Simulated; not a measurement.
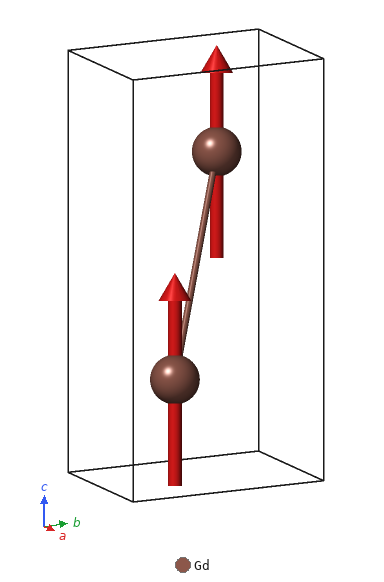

Crystal structure, ball-and-stick style, seen slightly off an axis. Thin lines show the simulation cell, with boundary atoms drawn in all their periodic places. Arrows are the site magnetic moments above 0.25 μB; longer means larger, and red and blue are up and down (without spin-orbit coupling the axis itself is arbitrary).

This is the state reached for Gd. Calculation details: unnamed code, DFT PBE, scalar-relativistic, plane waves, PAW; E_cut = 600 eV, a 14×14×8 sampling of the Brillouin zone, Gaussian smearing of 0.05 eV, collinear spins.

Q: Classify the order and state the moments.

A: Ferromagnetic (within this cell). Site moments: 2 Gd +7.4 μB. The net spin moment of the whole cell is 15.4 μB, including what lies between the atoms and on sites without an arrow.

The structure was taken from the standard structure of this element. Earlier steps of the study may have refined or changed the cell and positions. It went into a calculation with the program.

Time and hardware: a run of the PBE single point behind this (2 atoms in its input) took 40 s of wall time on 2 threads (processor not recorded). The program was a development build.
